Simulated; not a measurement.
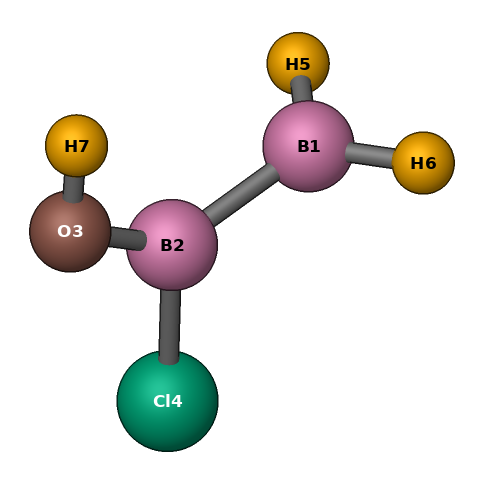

The questions are on Mulliken charges. The geometry was computed by an optimisation with PBE0-D4/def2-TZVP. No frequency run is at hand to confirm it as a minimum. Level of theory: RKS PBE0-D4/def2-TZVP.

> Which atom carries the highest charge (most positive or least negative)?

H7 (0.34 e).

> And the lowest?

O3 (−0.35 e).

List the Mulliken charges.

```
atom  value (e)
  B1      −0.15
  B2       0.24
  O3      −0.35
 Cl4      −0.16
  H5       0.04
  H6       0.04
  H7       0.34
```

Mulliken values depend strongly on the basis set and can even reverse the polarity of a bond.

The PBE0-D4/def2-TZVP run behind this (7 atoms in its input) needed 32 s of wall time on 2 threads of Arm Neoverse V1. The host was shared with other jobs. The program was a development build.
